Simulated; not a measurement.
Geometry relaxation of C₂H₅AlBN

- system: C₂H₅AlBN
- method: wB97X-V/def2-SVP, RKS

The geometry comes from this level: PBE0-D4/def2-TZVP. Figures and captions count atoms from 1; the log counts them from 0 in places.

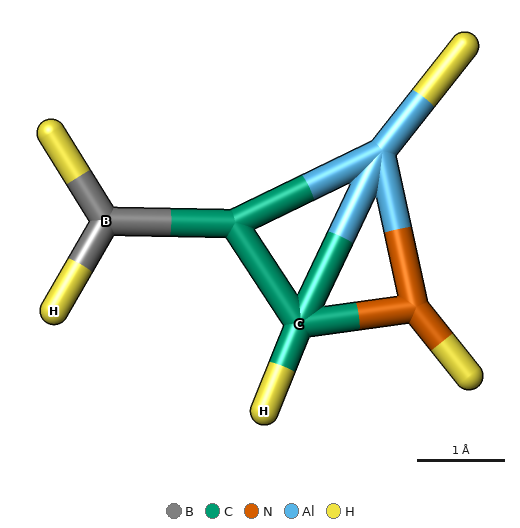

**Figure 1.** The input geometry (stick view, seen on its broad side). Sticks mark near contacts.

## Input file
```yaml
crystal:
  periodic: [false, false, false]
  atoms:
    - {symbol: B, position_ang: [-1.253000, 0.576700, -1.418700]}
    - {symbol: C, position_ang: [-0.143800, 0.242800, -0.478800]}
    - {symbol: C, position_ang: [-0.315000, -0.471300, 0.702300]}
    - {symbol: N, position_ang: [0.820900, -0.673500, 1.422800]}
    - {symbol: Al, position_ang: [1.688500, 0.264900, 0.080500]}
    - {symbol: H, position_ang: [-2.375700, 0.217000, -1.161700]}
    - {symbol: H, position_ang: [-1.076200, 1.195400, -2.432600]}
    - {symbol: H, position_ang: [-1.273000, -0.859200, 1.061700]}
    - {symbol: H, position_ang: [0.792000, -1.179400, 2.289700]}
    - {symbol: H, position_ang: [3.218400, 0.635500, -0.062200]}
basis:
  gaussian:
    orbitals: def2-SVP
relax: {}
hamiltonian:
  xc: {name: wB97X-V}
```

Run on 1 thread of Arm Neoverse V1, 24 GiB of memory available, shared host.

Launch command:
```bash
dft run molecule.yaml --threads 1 --pin off --max-ram 3480MiB --events-out events.jsonl --progress --plain --runs-dir runs
```

## Output
```
The last accepted step is kept in runs//last_step.txt (removed where the run ends without a failure and the disk answers)
Functional definition: wB97X-V
  name "wB97X-V"
  parameter omega = 0.3/bohr
  parameter cx = 0.167
  parameter cx1 = 0.603
  parameter cx2 = 1.194
  parameter css0 = 0.556
  parameter css1 = -0.257
  parameter cos0 = 1.219
  parameter cos1 = -1.850
  parameter b = 6.0
  parameter c = 0.01
  exchange = spin_sum(e_x_unif_sr(omega)*poly(b97_u_x, 1 - cx, cx1, cx2)) + cx*exact_x_sr(omega) + exact_x_lr(omega)
  correlation = spin_sum(e_c_pw_same_spin*poly(b97_u_same, css0, css1))
      + integral(e_c_pw_opposite_spin*poly(b97_u_opposite, cos0, cos1)) + vv10(b, c)
1103 factors; integrals over basis functions are off by at most 3.5e-4 eV
336 factors; integrals over basis functions are off by at most 1.1e-6 eV
mean field evaluation 1: about -10904.9606 eV, gradient 4.5e1 eV
mean field evaluation 2: about -10906.9230 eV, gradient 3.6e1 eV
mean field evaluation 4: about -10909.9784 eV, gradient 1.5e0 eV
mean field evaluation 8: about -10910.0094 eV, gradient 3.4e-2 eV
mean field evaluation 16: about -10910.0094 eV, gradient 3.8e-5 eV
mean field -10910.00942278 eV, -400.9354512171 hartree, gradient 3.8e-5 eV, S^2 0.000000; 0 other end points of the search recorded, 0 dependent functions left out
the calculation of the forces begins
reference -10910.00942071 eV, -400.9354511410 hartree; 21, 21 occupied and 78, 78 virtual orbitals, 1103 factors
relax step   1: F+E_penalty+E_count = -10910.00942278 eV  Δ(F+E_penalty+E_count) = +0.000e0 eV  max|allowed force component| = 4.184e-1 eV/Å  Δτ_max = 0.0000 Å  (30 SCF iters, accepted)
these checks for a lower state are left out or cut short: starts, cluster_reference, orbital_swaps, neighbouring_geometries, increment
1103 factors; integrals over basis functions are off by at most 3.7e-4 eV
336 factors; integrals over basis functions are off by at most 1.1e-6 eV
mean field -10910.02534241 eV, -400.9360362528 hartree, gradient 1.3e-5 eV, S^2 0.000000; 0 other end points of the search recorded, 0 dependent functions left out
the calculation of the forces begins
reference -10910.02534033 eV, -400.9360361765 hartree; 21, 21 occupied and 78, 78 virtual orbitals, 1103 factors
relax step   2: F+E_penalty+E_count = -10910.02534241 eV  Δ(F+E_penalty+E_count) = -1.592e-2 eV  max|allowed force component| = 1.469e-1 eV/Å  Δτ_max = 0.0193 Å  (34 SCF iters, accepted)
these checks for a lower state are left out or cut short: starts, cluster_reference, orbital_swaps, neighbouring_geometries, increment
1103 factors; integrals over basis functions are off by at most 3.7e-4 eV
336 factors; integrals over basis functions are off by at most 1.1e-6 eV
mean field -10910.02719383 eV, -400.9361042914 hartree, gradient 2.1e-5 eV, S^2 0.000000; 0 other end points of the search recorded, 0 dependent functions left out
the calculation of the forces begins
reference -10910.02719176 eV, -400.9361042150 hartree; 21, 21 occupied and 78, 78 virtual orbitals, 1103 factors
relax step   3: F+E_penalty+E_count = -10910.02719383 eV  Δ(F+E_penalty+E_count) = -1.851e-3 eV  max|allowed force component| = 2.239e-2 eV/Å  Δτ_max = 0.0074 Å  (29 SCF iters, accepted)
these checks for a lower state are left out or cut short: starts, cluster_reference, orbital_swaps, neighbouring_geometries, increment
1103 factors; integrals over basis functions are off by at most 3.7e-4 eV
336 factors; integrals over basis functions are off by at most 1.1e-6 eV
mean field evaluation 32: about -10910.0272 eV, gradient 1.5e-1 eV
mean field -10910.02724066 eV, -400.9361060121 hartree, gradient 1.8e-5 eV, S^2 0.000000; 0 other end points of the search recorded, 0 dependent functions left out
the calculation of the forces begins
reference -10910.02723858 eV, -400.9361059357 hartree; 21, 21 occupied and 78, 78 virtual orbitals, 1103 factors
relax step   4: F+E_penalty+E_count = -10910.02724066 eV  Δ(F+E_penalty+E_count) = -4.682e-5 eV  max|allowed force component| = 1.606e-2 eV/Å  Δτ_max = 0.0027 Å  (29 SCF iters, accepted)
these checks for a lower state are left out or cut short: starts, cluster_reference, orbital_swaps, neighbouring_geometries, increment
1103 factors; integrals over basis functions are off by at most 3.7e-4 eV
336 factors; integrals over basis functions are off by at most 1.1e-6 eV
mean field -10910.02724523 eV, -400.9361061801 hartree, gradient 2.2e-5 eV, S^2 0.000000; 0 other end points of the search recorded, 0 dependent functions left out
the calculation of the forces begins
reference -10910.02724315 eV, -400.9361061038 hartree; 21, 21 occupied and 78, 78 virtual orbitals, 1103 factors
relax step   5: F+E_penalty+E_count = -10910.02724523 eV  Δ(F+E_penalty+E_count) = -4.572e-6 eV  max|allowed force component| = 2.116e-2 eV/Å  Δτ_max = 0.0029 Å  (29 SCF iters, accepted)
these checks for a lower state are left out or cut short: starts, cluster_reference, orbital_swaps, neighbouring_geometries, increment
1103 factors; integrals over basis functions are off by at most 3.7e-4 eV
336 factors; integrals over basis functions are off by at most 1.1e-6 eV
mean field -10910.02726515 eV, -400.9361069123 hartree, gradient 3.9e-5 eV, S^2 0.000000; 0 other end points of the search recorded, 0 dependent functions left out
the calculation of the forces begins
reference -10910.02726308 eV, -400.9361068360 hartree; 21, 21 occupied and 78, 78 virtual orbitals, 1103 factors
relax step   6: F+E_penalty+E_count = -10910.02726515 eV  Δ(F+E_penalty+E_count) = -1.993e-5 eV  max|allowed force component| = 7.388e-3 eV/Å  Δτ_max = 0.0010 Å  (25 SCF iters, accepted)
1103 factors; integrals over basis functions are off by at most 3.7e-4 eV
336 factors; integrals over basis functions are off by at most 1.1e-6 eV
mean field evaluation 64: about -10910.0273 eV, gradient 1.9e-4 eV
```

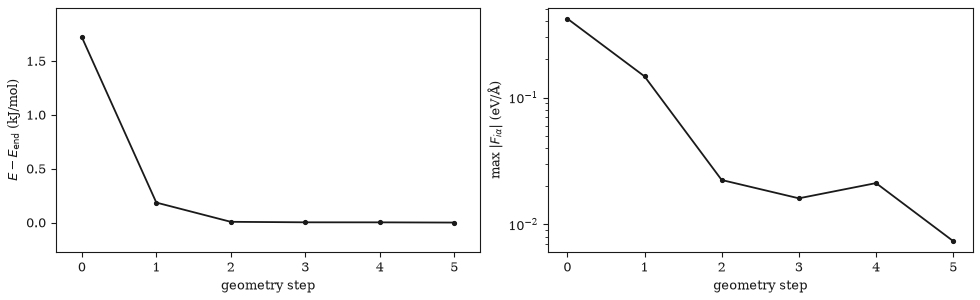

**Figure 2.** Progress of the relaxation, step by step (the first geometry is step 0 here and step 1 in the log).

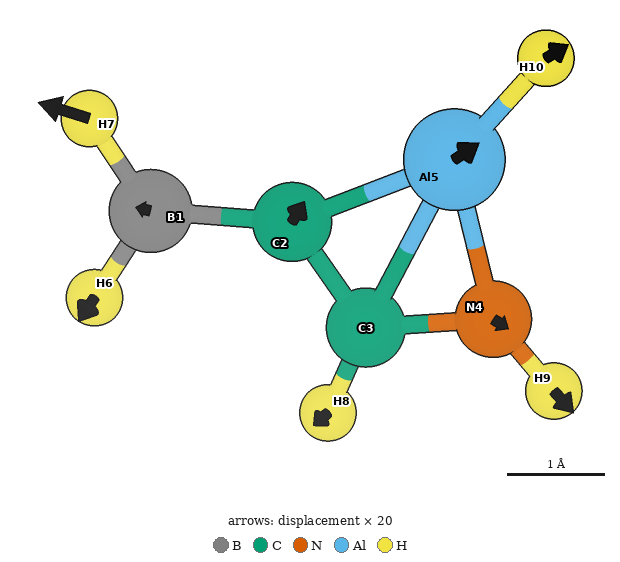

**Figure 3.** The starting structure with the displacements as black arrows, magnified 20 times (ball-and-stick view, seen at a tilt). The two geometries are laid on each other by the best rigid fit. The atom that moves furthest after the best rigid fit is H7 (0.028 Å). Largest moves by element: H 0.028 Å, Al 0.017 Å, C 0.014 Å, N 0.010 Å, B 0.008 Å. Distances before and after: C3–Al5 2.223 → 2.239 Å, B1–H7 1.201 → 1.216 Å, B1–C2 1.492 → 1.507 Å, B1–H6 1.207 → 1.221 Å. Over 5 geometry steps the energy falls by 1.72 kJ/mol. The largest force component goes from 0.42 to 0.0074 eV/Å. (Atoms are counted from 1 in the order of the input.)

```
mean field -10910.02726515 eV, -400.9361069123 hartree, gradient 3.9e-5 eV, S^2 0.000000; 1 other end points of the search recorded, 0 dependent functions left out
the calculation of the forces begins
reference -10910.02726308 eV, -400.9361068360 hartree; 21, 21 occupied and 78, 78 virtual orbitals, 1103 factors
Total energy: -10910.02726308 eV, -400.9361068360 hartree
Atom 0 at    -1.258136     0.579366    -1.424748 Å, force     0.001313    -0.001920     0.000021 eV/Å
Atom 1 at    -0.130514     0.247289    -0.482207 Å, force     0.000956     0.003253    -0.001837 eV/Å
Atom 2 at    -0.314832    -0.471831     0.703481 Å, force     0.007388    -0.002571     0.002295 eV/Å
Atom 3 at     0.823785    -0.677749     1.431090 Å, force    -0.003271     0.002357    -0.003734 eV/Å
Atom 4 at     1.705557     0.267076     0.082409 Å, force    -0.004299    -0.002600     0.002294 eV/Å
Atom 5 at    -2.391818     0.211793    -1.158213 Å, force    -0.000884     0.000117     0.000845 eV/Å
Atom 6 at    -1.092042     1.204856    -2.454241 Å, force    -0.000741     0.000521    -0.000011 eV/Å
Atom 7 at    -1.284370    -0.861293     1.061692 Å, force    -0.001841     0.000760    -0.000571 eV/Å
Atom 8 at     0.792103    -1.187595     2.303744 Å, force     0.001018     0.000263     0.000107 eV/Å
Atom 9 at     3.233366     0.636989    -0.060007 Å, force     0.000360    -0.000181     0.000589 eV/Å
Dipole moment:     0.483595    -0.269491     0.624657 e Å
```

## Trajectory as extended XYZ (Å, eV, eV/Å), 6 frames, from step=1 to step=6
```
10
Properties=species:S:1:pos:R:3:forces:R:3 step=1 energy=-10910.00942
B    -1.2530    0.5767   -1.4187   -0.1223   0.0063  -0.0507
C    -0.1438    0.2428   -0.4788    0.4184   0.1039  -0.0430
C    -0.3150   -0.4713    0.7023   -0.1126  -0.0337   0.0202
N     0.8209   -0.6735    1.4228    0.1782   0.0004   0.0578
Al    1.6885    0.2649    0.0805    0.2786   0.1357  -0.1442
H    -2.3757    0.2170   -1.1617   -0.3308  -0.0952   0.0569
H    -1.0762    1.1954   -2.4326    0.0350   0.1865  -0.3117
H    -1.2730   -0.8592    1.0617   -0.3251  -0.1341   0.1267
H     0.7920   -1.1794    2.2897    0.0015  -0.1673   0.2902
H     3.2184    0.6355   -0.0622   -0.0209  -0.0027  -0.0023
10
Properties=species:S:1:pos:R:3:forces:R:3 step=2 energy=-10910.02534
B    -1.2574    0.5790   -1.4241   -0.0466  -0.0008  -0.0143
C    -0.1371    0.2449   -0.4803    0.1469   0.0303  -0.0057
C    -0.3135   -0.4725    0.7047   -0.1068  -0.0217   0.0055
N     0.8254   -0.6761    1.4288    0.0322  -0.0322   0.0654
Al    1.6977    0.2653    0.0828    0.1281   0.0713  -0.0812
H    -2.3903    0.2163   -1.1652   -0.0827  -0.0276   0.0210
H    -1.0841    1.2031   -2.4485    0.0098   0.0492  -0.0818
H    -1.2793   -0.8624    1.0652   -0.0750  -0.0329   0.0319
H     0.7957   -1.1848    2.3004    0.0017  -0.0350   0.0609
H     3.2261    0.6361   -0.0609   -0.0075  -0.0005  -0.0017
10
Properties=species:S:1:pos:R:3:forces:R:3 step=3 energy=-10910.02719
B    -1.2585    0.5793   -1.4252   -0.0013   0.0021  -0.0011
C    -0.1323    0.2463   -0.4811    0.0067   0.0078  -0.0069
C    -0.3147   -0.4723    0.7047   -0.0157  -0.0127   0.0059
N     0.8252   -0.6776    1.4311   -0.0224  -0.0124   0.0179
Al    1.7039    0.2665    0.0830    0.0205   0.0139  -0.0199
H    -2.3939    0.2138   -1.1622    0.0060  -0.0010   0.0030
H    -1.0884    1.2054   -2.4540   -0.0037  -0.0030   0.0028
H    -1.2838   -0.8625    1.0643    0.0078   0.0039  -0.0015
H     0.7942   -1.1874    2.3038    0.0033   0.0018  -0.0011
H     3.2315    0.6375   -0.0614   -0.0013  -0.0005   0.0009
10
Properties=species:S:1:pos:R:3:forces:R:3 step=4 energy=-10910.02724
B    -1.2583    0.5798   -1.4247    0.0031  -0.0048  -0.0022
C    -0.1313    0.2469   -0.4815    0.0028  -0.0016  -0.0087
C    -0.3148   -0.4731    0.7036    0.0028   0.0103   0.0161
N     0.8243   -0.6775    1.4315   -0.0134  -0.0067  -0.0038
Al    1.7051    0.2666    0.0824   -0.0002   0.0052  -0.0015
H    -2.3927    0.2129   -1.1600    0.0020   0.0008   0.0022
H    -1.0903    1.2052   -2.4541   -0.0027   0.0003   0.0031
H    -1.2842   -0.8624    1.0627    0.0029  -0.0019  -0.0039
H     0.7927   -1.1869    2.3044    0.0026  -0.0003  -0.0020
H     3.2326    0.6374   -0.0611    0.0001  -0.0014   0.0007
10
Properties=species:S:1:pos:R:3:forces:R:3 step=5 energy=-10910.02724
B    -1.2578    0.5785   -1.4252    0.0012   0.0088   0.0078
C    -0.1303    0.2472   -0.4823   -0.0014   0.0040  -0.0015
C    -0.3151   -0.4713    0.7037    0.0212  -0.0112  -0.0012
N     0.8235   -0.6780    1.4312   -0.0040   0.0112  -0.0115
Al    1.7059    0.2675    0.0824   -0.0130  -0.0105   0.0078
H    -2.3915    0.2118   -1.1576   -0.0015  -0.0032  -0.0018
H    -1.0923    1.2051   -2.4542    0.0003  -0.0035  -0.0022
H    -1.2846   -0.8611    1.0616   -0.0043   0.0027   0.0005
H     0.7917   -1.1881    2.3037    0.0008   0.0014   0.0007
H     3.2336    0.6373   -0.0603    0.0008   0.0002   0.0014
10
Properties=species:S:1:pos:R:3:forces:R:3 step=6 energy=-10910.02727
B    -1.2581    0.5794   -1.4247    0.0013  -0.0019   0.0000
C    -0.1305    0.2473   -0.4822    0.0010   0.0033  -0.0018
C    -0.3148   -0.4718    0.7035    0.0074  -0.0026   0.0023
N     0.8238   -0.6777    1.4311   -0.0033   0.0024  -0.0037
Al    1.7056    0.2671    0.0824   -0.0043  -0.0026   0.0023
H    -2.3918    0.2118   -1.1582   -0.0009   0.0001   0.0008
H    -1.0920    1.2049   -2.4542   -0.0007   0.0005   0.0000
H    -1.2844   -0.8613    1.0617   -0.0018   0.0008  -0.0006
H     0.7921   -1.1876    2.3037    0.0010   0.0003   0.0001
H     3.2334    0.6370   -0.0600    0.0004  -0.0002   0.0006
```

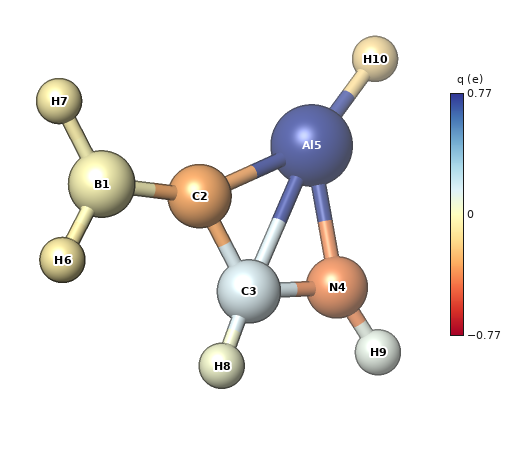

**Figure 4.** Mulliken charges, as the colour of each atom (ball-and-stick view, seen at a tilt; atoms are numbered from 1 in the order of the input). By element: B −0.03, C −0.32 to +0.16, N −0.39, Al +0.73 and H −0.17 to +0.11 e.

## Results in brief

| quantity | value |
| --- | --- |
| outcome | converged |
| total energy | −400.936107 hartree |
| basis functions | 99 |
| largest force | 0.008 eV/Å |
| SCF solution under orbital rotations | stable |
| dipole moment | 4.01 D |
| wall time | 1.9 min |
| peak memory | 0.3 GiB |
